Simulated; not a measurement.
# Calculations on TaN₄H₁₀SF

Part 1: Relaxation

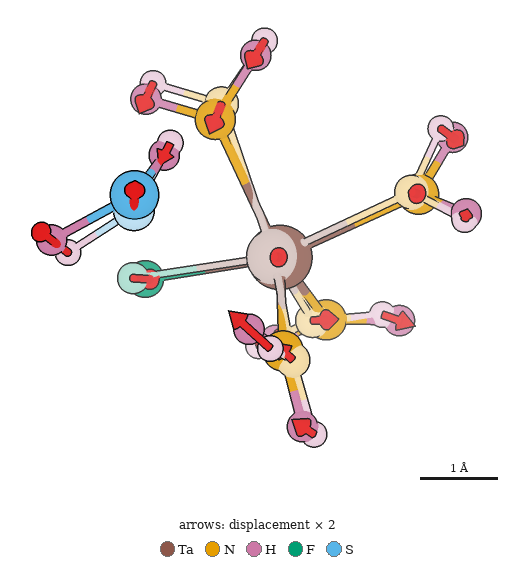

This is a relaxation of TaN₄H₁₀SF. The starting structure is drawn faded, the final one solid; red arrows show the displacements, magnified 2 times. The two geometries are superimposed by the best rigid fit.

Style: ball-and-stick. Shown from a free direction.

The run was meant to prepare an end point of a later path (reaction) calculation, from a guessed geometry; whether the relaxed structure still is that end point isn't judged here.

Method: RKS PBE/def2-SVP. Set-up: no spin polarisation; force threshold 0.03 eV/Å; at most 50 steps.

Question: Atoms of which element are displaced furthest, and by how much?

Answer: Hydrogen: up to 0.68 Å, against 0.40 Å for fluorine.

Question: Describe the change and its energy.

Answer: An H atom moves most after the best rigid fit: 0.68 Å. Largest moves by element: H 0.68 Å, F 0.40 Å, S 0.35 Å, N 0.29 Å, Ta 0.18 Å. Some distances before and after: H–Ta 2.984 → 3.135 Å, N–Ta 2.124 → 2.052 Å, N–Ta 1.989 → 2.010 Å, N–Ta 1.986 → 1.972 Å. Bond angles that change, for instance: N–Ta–N 130.5° → 112.6°, N–Ta–N 121.7° → 132.6°, N–Ta–N 107.7° → 114.4°. Over 10 geometry steps the energy falls by 3.91 kcal/mol. Largest force component: 1.1 eV/Å at the start, 0.028 eV/Å at the end.

Limits of the set-up: the start holds two separate molecules, 2.3 Å apart at their closest, whose relative position is a soft coordinate and is computed without a dispersion correction.

Part 2: Relaxation

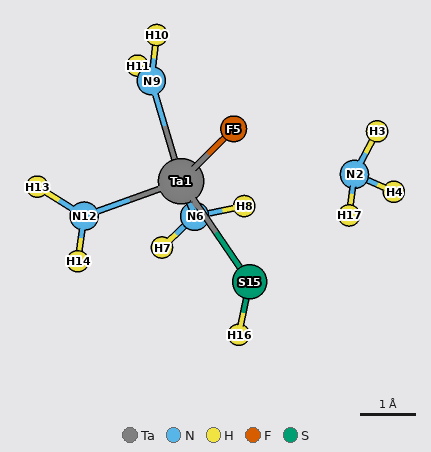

This is the input geometry for a relaxation of TaN4H10SF. Style: ball-and-stick. Shown at a tilt.

The run was meant to prepare an end point of a later path (reaction) calculation, from a guessed geometry; whether the relaxed structure still is that end point isn't judged here.

All numbers below come from RKS PBE/def2-SVP.

The input:
```yaml
crystal:
  periodic: [false, false, false]
  atoms:
    - { symbol: Ta, position_ang: [-0.409166, -0.531894, 0.160263] }
    - { symbol: "N", position_ang: [2.838709, 0.268529, -0.053751] }
    - { symbol: H, position_ang: [3.027078, 0.885994, 0.752322] }
    - { symbol: H, position_ang: [3.704674, 0.267386, -0.614445] }
    - { symbol: F, position_ang: [0.152702, 0.025356, 1.92321] }
    - { symbol: "N", position_ang: [0.241554, -0.491226, -1.709114] }
    - { symbol: H, position_ang: [-0.152933, -0.9003, -2.560474] }
    - { symbol: H, position_ang: [1.167717, -0.068015, -1.868041] }
    - { symbol: "N", position_ang: [-1.170382, 1.336288, 0.08648] }
    - { symbol: H, position_ang: [-1.312663, 1.941851, 0.905631] }
    - { symbol: H, position_ang: [-1.313279, 1.888192, -0.769892] }
    - { symbol: "N", position_ang: [-2.121819, -1.506004, 0.07944] }
    - { symbol: H, position_ang: [-3.049388, -1.075884, 0.018414] }
    - { symbol: H, position_ang: [-2.18666, -2.495222, 0.339743] }
    - { symbol: S, position_ang: [0.963407, -2.502261, 0.886566] }
    - { symbol: H, position_ang: [1.083498, -3.128084, -0.321863] }
    - { symbol: H, position_ang: [2.757151, -0.692405, 0.35871] }
basis:
  gaussian: { orbitals: def2-SVP }
hamiltonian:
  xc: pbe
relax:
  f_tol: 0.03
  max_steps: 50
```

Launched with:
```bash
dft run input.yaml --threads 4 --pin off --max-ram 5120MiB --backend cpu --events-out ev --progress --plain --runs-dir out
```

Where does the relaxation end?

Answer. The energy falls by 45.4 kJ/mol in 11 accepted moves (12 points after the start). The largest force component goes from 0.46 to 0.023 eV/Å. The line search rejected the trial step at point 8 of the run, counted from 0. The atom that moves furthest after the best rigid fit is H4 (1.18 Å). By element the largest moves are H 1.18 Å, N 0.65 Å, Ta 0.32 Å, S 0.20 Å, F 0.17 Å. Near-neighbour distances that change, for instance: Ta1–N2 3.352 → 2.440 Å, Ta1–H3 3.764 → 2.877 Å, Ta1–H17 3.177 → 2.871 Å, Ta1–S15 2.509 → 2.555 Å. New bonds form, among them: Ta1–N2 (3.35 → 2.44 Å). Among the angles between lasting bonds that change: F5–Ta1–N6 139.5° → 154.8°, Ta1–N6–H8 116.7° → 129.7°, Ta1–N6–H7 130.6° → 121.6°. Cost: 48 s on 4 threads of Arm Neoverse V2, with other jobs on the host, peak memory 0.27 GiB.

Step by step:

```csv
step,"E − E(0), kJ/mol","largest force component, eV/Å",note
0,0.00,0.4582,
1,-6.06,0.3945,
2,-14.15,0.5845,
3,-25.84,0.8000,
4,-33.06,1.4714,
5,-37.28,1.2029,
6,-40.53,0.9561,
7,-43.52,0.2887,
8,-40.23,0.9320,rejected
9,-44.58,0.3101,
10,-45.24,0.0587,
11,-45.31,0.0647,
12,-45.40,0.0232,
```

The structure at the end:

```xyz
17

Ta   -0.0940   -0.5111    0.1649
N     2.2335    0.2218    0.1721
H     2.3414    0.7331    1.0595
H     2.6529    0.7921   -0.5736
F     0.2725   -0.0356    2.0221
N     0.3217   -0.6257   -1.8029
H    -0.3176   -1.0847   -2.4611
H     1.1576   -0.3253   -2.3150
N    -0.7465    1.3993    0.0676
H    -0.8881    1.9935    0.8937
H    -0.9492    1.9312   -0.7854
N    -1.8797   -1.3869    0.0986
H    -2.7821   -0.9115   -0.0033
H    -2.0177   -2.3820    0.3036
S     1.0328   -2.6916    0.8736
H     1.1110   -3.2407   -0.3712
H     2.7716   -0.6536    0.2699
```

The end point in the same view:

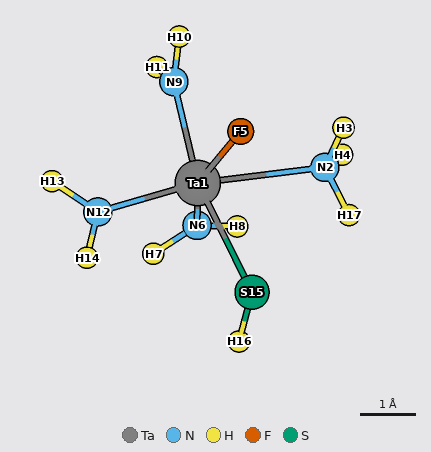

Limits of the set-up: the start holds two separate molecules, 2.5 Å apart at their closest, whose relative position is a soft coordinate and is computed without a dispersion correction.

Part 3: Path

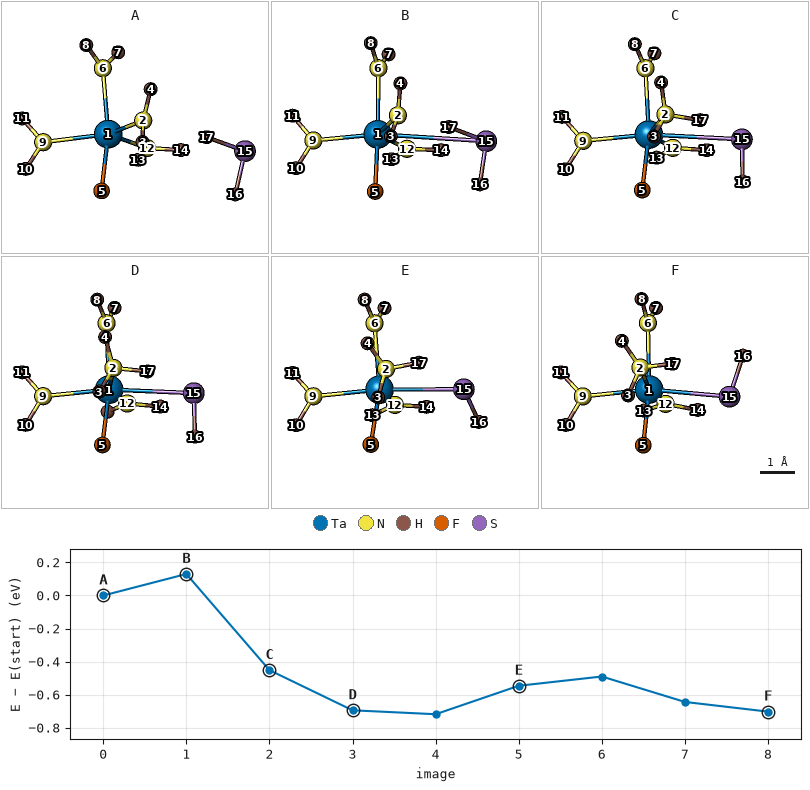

NEB run on TaN₄H₁₀SF. Images are numbered from 0 (start) to 8 (end). Frames A to F are images 0, 1, 2, 3, 5, 8. The picture is a ball-and-stick view, seen from a free direction.

Method: RKS PBE/def2-SVP. Settings: 7 movable images; climbing image; force threshold 0.05 eV/Å; iteration limit 60; starting path through a guess of the saddle point.

Q: Describe the mechanism and the energy profile.

A: The path has more than one stage, and so few images may leave a stage unresolved. Breaking: S15–H17 (1.39 → 1.47 at the top → 2.75 Å). Forming: N2–H17 (2.10 → 1.65 at the top → 1.03 Å), Ta1–S15 (4.17 → 3.34 at the top → 2.55 Å). The highest point, image 1, lies 0.13 eV above the start and 0.83 eV above the end; the end is at −0.70 eV relative to the start. Image 4 lies below both ends, at −0.72 eV, which points to an intermediate minimum that so few images don't resolve. The band converged in 25 iterations. The largest component of the band force went from 45 to 0.042 eV/Å. The climbing image converged on the top of the path. Its vibrational analysis gives one imaginary mode (133i cm⁻¹), as a transition state must have.

Cost: 9.6 min on 4 threads of Arm Neoverse V2 (shared host), peak memory 0.28 GiB.
